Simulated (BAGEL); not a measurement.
**HF/6-31G(d) (density fitting with qzvpp-jkfit, spherical functions) run of CH6GaP (SMILES [CH3][GaH][PH2])**

Aim: the vertical ionisation energy of CH6GaP at HF/6-31G* (density fitting with qzvpp-jkfit, spherical functions), from 2 runs. 

The results are computed with BAGEL 1.2.2.

2 further runs of the same task are left out: 2 that didn't finish. Runs told in other sessions of the task aren't counted.

## 1. The structure to begin with

CH6GaP has 9 atoms, charge 0, and is taken as a singlet. SMILES: `[CH3][GaH][PH2]`. Geometry: a GFN2-xTB relaxation, a rough one for these elements and not checked as a minimum. This is one conformer, not always the lowest.

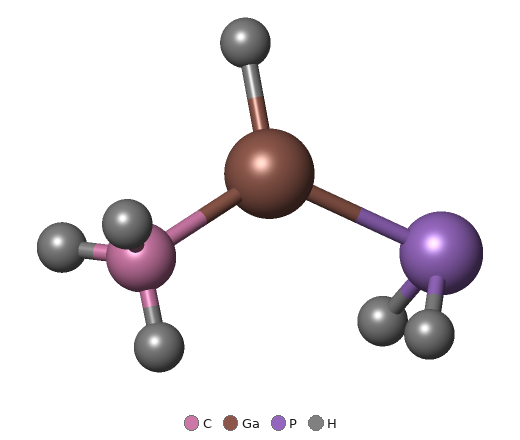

The structure, seen from a chosen angle (carbon pink, gallium brown, phosphorus purple, hydrogen grey).

## 2. The energy at HF/6-31G(d) (density fitting with qzvpp-jkfit, spherical functions)

The input, job.json:

```json
{ "bagel" : [

{
  "title" : "molecule",
  "basis" : "6-31gs.json",
  "df_basis" : "qzvpp-jkfit",
  "angstrom" : "true",
  "geometry" : [
    { "atom" : "C", "xyz" : [      -0.829830,       1.065430,      -0.632750 ] },
    { "atom" : "Ga", "xyz" : [       0.794930,      -0.157000,      -0.395180 ] },
    { "atom" : "P", "xyz" : [       1.168760,      -1.608600,       1.416820 ] },
    { "atom" : "H", "xyz" : [      -0.537040,       2.119220,      -0.613300 ] },
    { "atom" : "H", "xyz" : [      -1.322170,       0.884280,      -1.592760 ] },
    { "atom" : "H", "xyz" : [      -1.566390,       0.906940,       0.161520 ] },
    { "atom" : "H", "xyz" : [       1.870320,      -0.085030,      -1.588300 ] },
    { "atom" : "H", "xyz" : [       0.044620,      -2.349870,       1.026650 ] },
    { "atom" : "H", "xyz" : [       0.376800,      -0.775370,       2.217310 ] }
  ]
},

{ "title" : "hf" },

{ "title" : "print", "file" : "orbitals.molden", "orbitals" : "true" }

]}
```

The basis set 6-31G* is read from a file made from the Basis Set Exchange's data (not shown).

On the command line:

```console
$ BAGEL_NUM_THREADS=1 BAGEL job.json > job.out
```

Log:

```text
* using 1 threads per process

  ===============================================================
  ===============================================================

  *** Geometry ***

  { "atom" : "C", "xyz" : [     -1.568151,      2.013371,     -1.195724 ] },
  { "atom" : "Ga", "xyz" : [      1.502200,     -0.296687,     -0.746782 ] },
  { "atom" : "P", "xyz" : [      2.208636,     -3.039813,      2.677402 ] },
  { "atom" : "H", "xyz" : [     -1.014859,      4.004745,     -1.158969 ] },
  { "atom" : "H", "xyz" : [     -2.498539,      1.671047,     -3.009880 ] },
  { "atom" : "H", "xyz" : [     -2.960048,      1.713868,      0.305229 ] },
  { "atom" : "H", "xyz" : [      3.534393,     -0.160683,     -3.001452 ] },
  { "atom" : "H", "xyz" : [      0.084320,     -4.440611,      1.940087 ] },
  { "atom" : "H", "xyz" : [      0.712049,     -1.465237,      4.190109 ] },

  Number of auxiliary basis functions:      577

  Since a DF basis is specified, we compute 2- and 3-index integrals:
    o Being stored without compression. Storage requirement is 0.027 GB

  Number of basis functions:       76
  Number of electrons      :       58

    * METHOD: MOLECULE                             0.38

  *** RHF ***

  === Nuclear Repulsion ===
   238.9285342440

      * DIIS with orbital gradients will be used.

  === RHF iteration (6-31gs.json) ===
      0      -2304.93389971          0.01248114           0.10
      1      -2305.01292374          0.00619683           0.09
      2      -2305.02883064          0.00149601           0.09
      3      -2305.03034236          0.00051326           0.09
      4      -2305.03049246          0.00010745           0.09
      5      -2305.03050557          0.00003324           0.09
      6      -2305.03050713          0.00001091           0.09
      7      -2305.03050731          0.00000276           0.09
      8      -2305.03050732          0.00000100           0.09
      9      -2305.03050732          0.00000039           0.09
     10      -2305.03050732          0.00000014           0.09
     11      -2305.03050732          0.00000006           0.09
     12      -2305.03050732          0.00000002           0.09
     13      -2305.03050732          0.00000001           0.09
    * SCF iteration converged.

    * Permanent dipole moment:
           (    0.450816,    -0.272688,     0.095682) a.u.

    * METHOD: HF                                   1.54

    * METHOD: PRINT                                0.01

  ===============================================================
```

Run time: 2.1 s. Hardware: 1 thread of Arm Neoverse V1, shared host; peak memory 0.14 GiB.

## 3. The doublet cation, same level

The input, input.json:

```json
{ "bagel" : [

{
  "title" : "molecule",
  "basis" : "6-31gs.json",
  "df_basis" : "qzvpp-jkfit",
  "angstrom" : true,
  "geometry" : [
    { "atom" : "C", "xyz" : [      -0.829830,       1.065430,      -0.632750 ] },
    { "atom" : "Ga", "xyz" : [       0.794930,      -0.157000,      -0.395180 ] },
    { "atom" : "P", "xyz" : [       1.168760,      -1.608600,       1.416820 ] },
    { "atom" : "H", "xyz" : [      -0.537040,       2.119220,      -0.613300 ] },
    { "atom" : "H", "xyz" : [      -1.322170,       0.884280,      -1.592760 ] },
    { "atom" : "H", "xyz" : [      -1.566390,       0.906940,       0.161520 ] },
    { "atom" : "H", "xyz" : [       1.870320,      -0.085030,      -1.588300 ] },
    { "atom" : "H", "xyz" : [       0.044620,      -2.349870,       1.026650 ] },
    { "atom" : "H", "xyz" : [       0.376800,      -0.775370,       2.217310 ] }
  ]
},

{ "title" : "uhf", "charge" : 1, "nopen" : 1 },

{ "title" : "print", "file" : "orbitals.molden", "orbitals" : true }

]}
```

The basis set 6-31G* is read from a file made from the Basis Set Exchange's data (not shown).

On the command line:

```console
$ BAGEL_NUM_THREADS=1 BAGEL input.json > input.out
```

Log:

```text
* using 1 threads per process

  ===============================================================
  ===============================================================

  *** Geometry ***

  { "atom" : "C", "xyz" : [     -1.568151,      2.013371,     -1.195724 ] },
  { "atom" : "Ga", "xyz" : [      1.502200,     -0.296687,     -0.746782 ] },
  { "atom" : "P", "xyz" : [      2.208636,     -3.039813,      2.677402 ] },
  { "atom" : "H", "xyz" : [     -1.014859,      4.004745,     -1.158969 ] },
  { "atom" : "H", "xyz" : [     -2.498539,      1.671047,     -3.009880 ] },
  { "atom" : "H", "xyz" : [     -2.960048,      1.713868,      0.305229 ] },
  { "atom" : "H", "xyz" : [      3.534393,     -0.160683,     -3.001452 ] },
  { "atom" : "H", "xyz" : [      0.084320,     -4.440611,      1.940087 ] },
  { "atom" : "H", "xyz" : [      0.712049,     -1.465237,      4.190109 ] },

  Number of auxiliary basis functions:      577

  Since a DF basis is specified, we compute 2- and 3-index integrals:
    o Being stored without compression. Storage requirement is 0.027 GB

  Number of basis functions:       76
  Number of electrons      :       58

    * METHOD: MOLECULE                             0.39

  *** Open-shell HF ***

  === Nuclear Repulsion ===
   238.9285342440

      * DIIS with orbital gradients will be used.

  === UHF iteration (6-31gs.json) ===
      0      -2304.57932138          0.02661796           0.18
      1      -2304.68628618          0.01489677           0.18
      2      -2304.70714437          0.00910159           0.18
      3      -2304.71586941          0.00178186           0.18
      4      -2304.71833453          0.00113833           0.18
      5      -2304.71971273          0.00077326           0.18
      6      -2304.72136138          0.00053776           0.18
      7      -2304.72267257          0.00029972           0.18
      8      -2304.72312074          0.00014360           0.18
      9      -2304.72324618          0.00006568           0.18
     10      -2304.72326387          0.00004844           0.18
     11      -2304.72327391          0.00004152           0.18
     12      -2304.72328084          0.00003102           0.18
     13      -2304.72328721          0.00001887           0.18
     14      -2304.72328925          0.00001186           0.18
     15      -2304.72328990          0.00000783           0.18
     16      -2304.72329025          0.00000602           0.18
     17      -2304.72329045          0.00000406           0.18
     18      -2304.72329052          0.00000254           0.18
     19      -2304.72329055          0.00000169           0.18
     20      -2304.72329056          0.00000123           0.18
     21      -2304.72329057          0.00000086           0.18
     22      -2304.72329057          0.00000050           0.18
     23      -2304.72329057          0.00000037           0.18
     24      -2304.72329057          0.00000023           0.18
     25      -2304.72329057          0.00000019           0.18
     26      -2304.72329057          0.00000015           0.18
     27      -2304.72329057          0.00000011           0.18
     28      -2304.72329057          0.00000008           0.18
     29      -2304.72329057          0.00000004           0.18
     30      -2304.72329057          0.00000003           0.18
     31      -2304.72329057          0.00000002           0.18
     32      -2304.72329057          0.00000002           0.18
     33      -2304.72329057          0.00000001           0.18
     34      -2304.72329057          0.00000001           0.19
     35      -2304.72329057          0.00000001           0.18
     36      -2304.72329057          0.00000001           0.18
    * SCF iteration converged.

    * S^2 (UHF) is 0.7977

    * Permanent dipole moment:
           (    0.153978,     0.724741,    -1.128830) a.u.

    * METHOD: UHF                                  6.96

    * METHOD: PRINT                                0.01

  ===============================================================
```

Run time: 7.5 s. Hardware: 1 thread of Arm Neoverse V1, shared host; peak memory 0.14 GiB.

## 4. Results

At HF/6-31G* (density fitting with qzvpp-jkfit, spherical functions):

```
                                          quantity           value
                      singlet CH6GaP: total energy  -2305.03051 Eh
                     singlet CH6GaP: dipole moment          1.36 D
                       singlet CH6GaP: HOMO energy        -9.49 eV
                       singlet CH6GaP: LUMO energy         1.21 eV
                     singlet CH6GaP: HOMO–LUMO gap        10.70 eV
                      doublet cation: total energy  -2304.72329 Eh
                              doublet cation: ⟨S²⟩           0.798
vertical ionisation energy (to the doublet cation)        8.360 eV
```

What this shows: Removing an electron at fixed nuclei costs 8.36 eV (193 kcal/mol). The negative HOMO energy of the first species, 9.49 eV, lies 1.13 eV above that difference.
